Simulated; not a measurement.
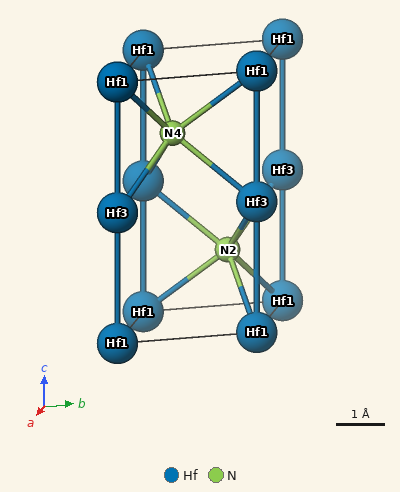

The structure (ball-and-stick view of the cell of the calculation, seen slightly off an axis; atoms are numbered from 1 in the order of the input).

# Single-point calculation of HfN

System: HfN (4 atoms in the cell).
Method: DFT, PBE, dispersion d3bj, plane waves, PAW.

The structure was built on a prototype by a generator; it need not be a known phase. The run did not end well. Figures and captions count atoms from 1; the log counts them from 0 in places.

The program's output
```
Engine: dft, aarch64-unknown-linux-gnu
Pseudopotentials: kind: paw
Pseudopotential: Hf, paw, valence charge 26, recommended cutoff 420 eV (normal), Hf.paw
Pseudopotential: N, paw, valence charge 5, recommended cutoff 420 eV (normal), N.paw
Functional definition: PBE
  parameter kappa = 0.804
  parameter beta = 0.06672455060314922
  exchange = pbe_x(kappa = kappa, mu = beta*pi^2/3)
  correlation = pbe_c(beta = beta)
Crystal: 4 atoms, lattice volume = 48.919 Å³
Basis set: ecut = 420 eV, 931 PW (Γ), exchange–correlation on 48×48×80 points (8 copies of the dense FFT grid, shifted against one another)
Bands: 38, of which v1, the nominal top of the filled ones, is band 31 counted from 1 (30 counted from 0)
Symmetry: 1 space group operations
k-points: 650 of 1296 (time reversal used)
Non-local potential: Hf, projectors of the file, l = 0: 3, l = 1: 2, l = 2: 2, l = 3: 3
Non-local potential: N, projectors of the file, l = 0: 2, l = 1: 2, l = 2: 1
PAW form: soft (Blöchl's): semilocal exchange-correlation on the pseudo side does not see the compensation charge
PAW one-centre angular grid: Hf, 590 points (default); XC on 64 Gauss nodes
PAW one-centre angular grid: N, 110 points (default); XC on 64 Gauss nodes
Initial density: superposition of atomic densities (neutral atoms: chi_scale 0, normalization atom), corrected by the library's trained network
Initial wavefunctions: pseudopotential atomic-orbital guess
Functional: x = pbe(κ = 0.804, μ = 0.2195149727645171), c = pbe(β = 0.06672455060314922)
SCF iter   1: F=—  HF=-32217.444571 eV  |F-HF|=—  |Δ(HF+E_count)|=         —  Δρ=4.36e-3  dr2=7.88e-3  ethr=1.77e-3  ⟨swp⟩=4.7  Hψ=77564  notcnv=0  defer=54
preconditioner: auto → Kerker (q_TF=auto, 2.838 Å⁻¹)  [metal: Δε(μ)=0.005 eV  Ē_g=17.961 eV  σ=0.100 eV  W_gap=0.03  n_scr=22 (ndim 8)  ℏωp=40.4 eV  f_vac=0.000  D(μ)=1.53/eV (n_scr^D=10)]
SCF iter   2: F=—  HF=-32217.443055 eV  |F-HF|=—  |Δ(HF+E_count)|=   1.52e-3  Δρ=1.87e-3  dr2=7.75e-4  ethr=1.27e-5  ⟨swp⟩=2.0  Hψ=44060  notcnv=0  defer=163
SCF iter   3: F=—  HF=-32217.443082 eV  |F-HF|=—  |Δ(HF+E_count)|=   2.64e-5  Δρ=8.69e-4  dr2=1.65e-4  ethr=1.25e-6  ⟨swp⟩=2.0  Hψ=29673  notcnv=0  defer=163
SCF iter   4: F=—  HF=-32217.443121 eV  |F-HF|=—  |Δ(HF+E_count)|=   3.90e-5  Δρ=1.42e-4  dr2=8.58e-6  ethr=2.65e-7  ⟨swp⟩=2.1  Hψ=39567  notcnv=0  defer=163
SCF iter   5: F=—  HF=-32217.443151 eV  |F-HF|=—  |Δ(HF+E_count)|=   3.08e-5  Δρ=9.74e-5  dr2=2.92e-6  ethr=1.38e-8  ⟨swp⟩=2.3  Hψ=44459  notcnv=0  defer=163
```

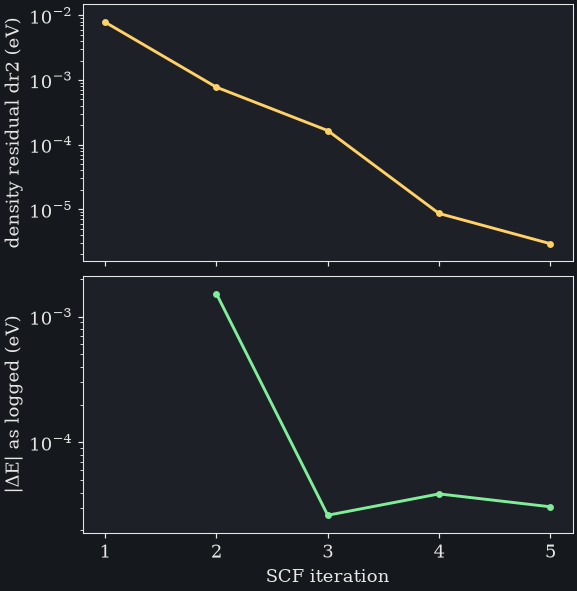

Convergence of the self-consistent field: density residual dr2 and size of the energy change against the SCF iteration. The run ended after 5 iterations.

```
Error: SIGTERM received: cancelled by the caller after 5 completed SCF iterations
```

This output came from the following input.

Input file
```yaml
crystal:
  lattice:
    - [3.1503951744, 0.0, 0.0]
    - [-1.5751975872, 2.728322253, 0.0]
    - [0.0, 0.0, 5.6913873597]
  atoms:
    - { symbol: Hf, position: [0.0, 0.0, 0.0] }
    - { symbol: "N", position: [0.3333333333, 0.6666666667, 0.25] }
    - { symbol: Hf, position: [0.0, 0.0, 0.5] }
    - { symbol: "N", position: [0.6666666667, 0.3333333333, 0.75] }
  symmetry: { detect: false }
basis:
  ecutwfc: 420
kpoints:
  mp_grid: { grid: [12, 12, 9] }
hamiltonian:
  xc: pbe
  dispersion: d3bj
scf:
  occupations: { method: gaussian, width: 0.1 }
output:
  forces: true
  eigenvalues: true
  stress: true
```

Launched with:
```bash
dft run input.yaml --threads 1 --pin off --max-ram 2560MiB --backend cpu --events-out ev --progress --plain --runs-dir out
```

Outcome

```csv
quantity,value
outcome,stopped at the time limit
space group (tolerance 0.01 Å),P6₃/mmc (194)
hardware,"1 thread of Arm Neoverse V1, 24 GiB of memory available, shared host"
wall time,57 s
peak memory,1 GiB
```

Diagnosis

Settings chosen away from the usual ones: crystal.symmetry set to {"detect": false}; hamiltonian.dispersion set to d3bj. The run was cut off by its time limit, so the output is incomplete.
